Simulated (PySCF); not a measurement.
**Excited-state calculation of C₅H₁₂Si**

System: C₅H₁₂Si.
Method: TDDFT PBE0/def2-SVPD, vertical, gas phase, core orbitals frozen in the response (PySCF 2.14.0).

The geometry comes from this level: GFN2-xTB.

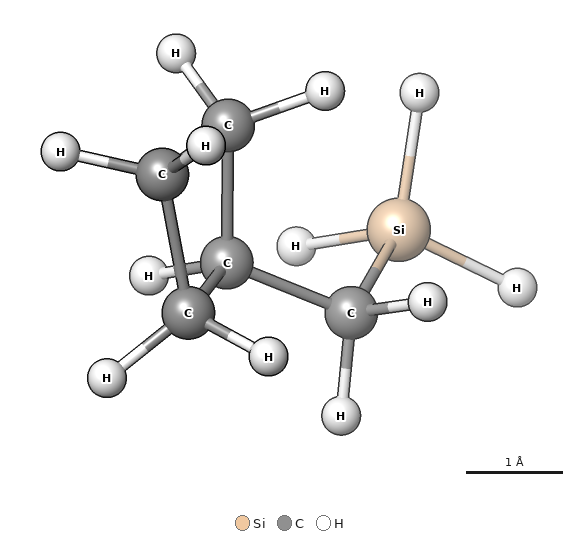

Fig. 1: The structure (ball-and-stick view, seen at a tilt).

Input file
```
{"job": {"kind": "uv", "xc": "PBE0", "basis": "def2-SVPD", "nstates": 6, "ntriplets": 2}, "charge": 0, "multiplicity": 1}
Si     2.612618    -0.038411    -0.040404
C      0.956511    -0.651725     0.665237
C     -0.219300    -0.411468    -0.265330
C     -1.625949    -0.725018     0.284757
C     -2.112504     0.640185    -0.221946
C     -0.654663     1.048940    -0.480769
H      2.876462    -0.711694    -1.314088
H      3.677600    -0.352082     0.914460
H      2.566957     1.408538    -0.258659
H      0.757132    -0.163469     1.622144
H      1.024285    -1.722596     0.873269
H     -0.045199    -0.920717    -1.215969
H     -2.122558    -1.597654    -0.135381
H     -1.639815    -0.800865     1.370865
H     -2.698745     0.565779    -1.135645
H     -2.658018     1.248785     0.496594
H     -0.441186     1.476970    -1.458341
H     -0.262387     1.712819     0.287552
```

The first line tells a small driver script what to run in PySCF; the rest is the geometry in Å.

Run on 1 CPU thread, shared host.

Run as:
```bash
OMP_NUM_THREADS=1 python <driver script> task.json out
```

The program's output
```
coarse grid: 14496 points
cycle   1  E = -486.5213798059  dE =  4.149e-01  |g| = 3.789e-01  |ddm| = 6.175e+00
cycle   2  E = -486.5050647761  dE =  1.632e-02  |g| = 4.592e-01  |ddm| = 1.553e+00
cycle   3  E = -486.5623658384  dE = -5.730e-02  |g| = 3.804e-02  |ddm| = 8.624e-01
cycle   4  E = -486.5626534593  dE = -2.876e-04  |g| = 1.837e-02  |ddm| = 1.729e-01
cycle   5  E = -486.5627308262  dE = -7.737e-05  |g| = 4.338e-03  |ddm| = 4.309e-02
cycle   6  E = -486.5627353095  dE = -4.483e-06  |g| = 5.617e-04  |ddm| = 1.168e-02
final grid: 132432 points
cycle   7  E = -486.6293274960  dE = -4.420e-05  |g| = 7.907e-03  |ddm| = 1.847e-01
cycle   8  E = -486.6293171197  dE =  1.038e-05  |g| = 1.011e-02  |ddm| = 3.357e-02
cycle   9  E = -486.6293443589  dE = -2.724e-05  |g| = 4.731e-04  |ddm| = 2.035e-02
cycle  10  E = -486.6293444076  dE = -4.873e-08  |g| = 1.829e-04  |ddm| = 1.848e-03
cycle  11  E = -486.6293444154  dE = -7.825e-09  |g| = 4.175e-05  |ddm| = 4.171e-04
cycle  12  E = -486.6293444158  dE = -4.131e-10  |g| = 8.885e-06  |ddm| = 1.564e-04
```

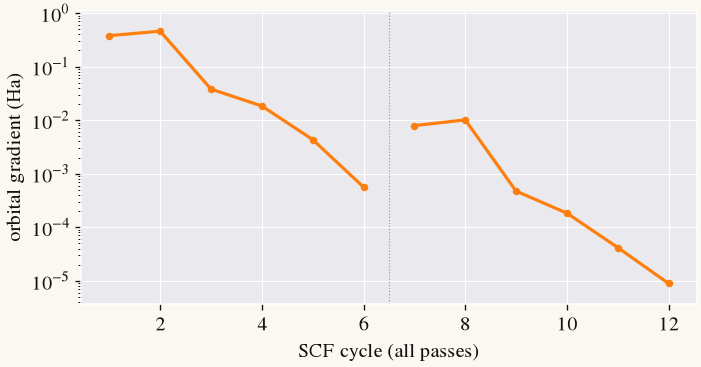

Fig. 2: Convergence of the self-consistent field: orbital gradient against the SCF cycle. The dotted line marks the change from a coarse to the final integration grid. The first 6 cycles use a coarse grid, the final grid takes over at cycle 7, and the field converges after 12 cycles in all.

```
converged SCF energy = -486.6293444158

Static polarisability (au): isotropic 85.018, principal 73.746 80.704 100.602

Singlet excitations
state   eV       nm        f      main configurations
  1   7.4064    167.4   0.02656   H->L 0.98
  2   7.8854    157.2   0.01502   H-1->L 0.87
  3   7.9455    156.0   0.01167   H->L+2 0.79, H->L+1 0.09
  4   8.0281    154.4   0.05225   H->L+3 0.77, H->L+1 0.19
  5   8.0590    153.8   0.11145   H->L+1 0.65, H->L+3 0.15, H->L+2 0.11
  6   8.2523    150.2   0.01514   H->L+4 0.47, H-2->L 0.33

Triplet excitations (Tamm-Dancoff, eV): 7.1113 7.6790
```

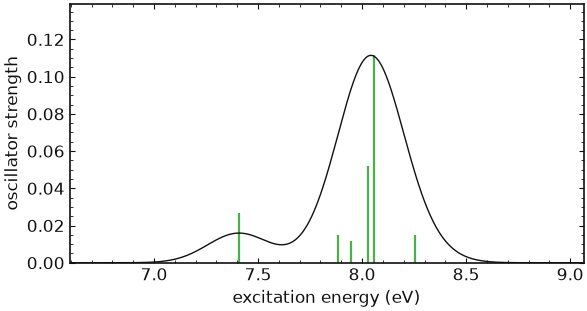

Fig. 3: Computed excitations as sticks (degenerate states added up, dark ones marked on the axis), with a Gaussian envelope of 0.35 eV full width at half maximum, scaled to the tallest. Of the 6 states the lowest lies at 7.41 eV (f = 0.027); the strongest line is at 8.06 eV, or 154 nm (f = 0.111).

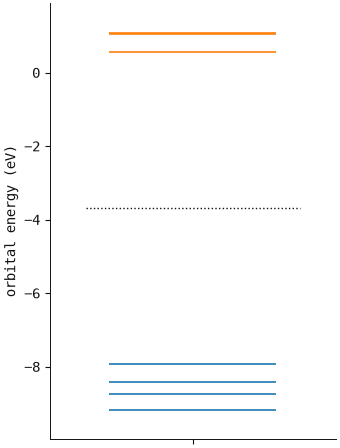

Fig. 4: Orbital energies near the frontier; the dotted line parts filled from empty levels, and levels within 0.02 eV of each other stand side by side. Highest filled −7.94 eV, lowest empty 0.57 eV, 8.51 eV apart.

Summary

- outcome: converged
- total energy: −486.629344 hartree
- HOMO: −7.94 eV
- LUMO: 0.57 eV
- dipole moment: 0.69 D
- mean polarisability: 85.02 a.u.
- lowest singlet excitation: 7.41 eV
- wall time: 18 s
- peak memory: 0.89 GiB

Hardware used: one thread of AMD EPYC 9R45. The machine was shared with other jobs.
